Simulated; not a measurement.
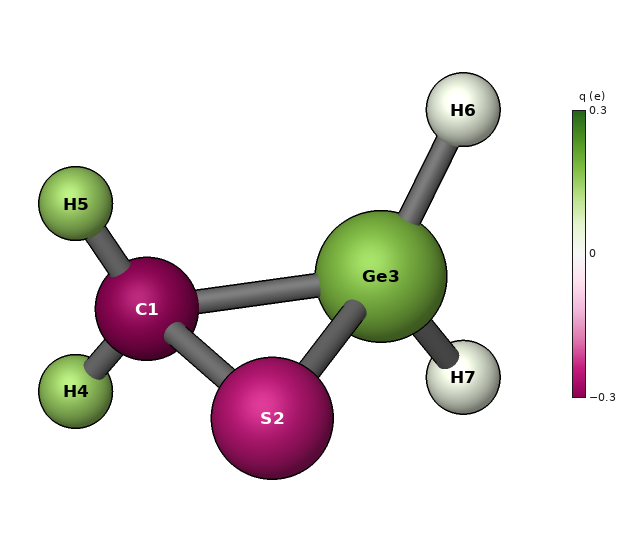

Atoms are coloured by their Mulliken charges. The geometry was computed by an optimisation with PBE0-D4/def2-TZVP. No frequency run is at hand to confirm it as a minimum. Properties computed with RKS PBE0-D4/def2-TZVP.

Give the Mulliken charges atom by atom.

```json
{"atom": "C1", "value (e)": "−0.29"}
{"atom": "S2", "value (e)": "−0.25"}
{"atom": "Ge3", "value (e)": "0.18"}
{"atom": "H4", "value (e)": "0.15"}
{"atom": "H5", "value (e)": "0.15"}
{"atom": "H6", "value (e)": "0.03"}
{"atom": "H7", "value (e)": "0.03"}
```

Mulliken values depend strongly on the basis set and can even reverse the polarity of a bond.

Cost: the PBE0-D4/def2-TZVP relaxation behind this (7 atoms in its input) needed 20 s of wall time on 2 threads of Arm Neoverse V2. The host was shared with other jobs. The program was a development build.
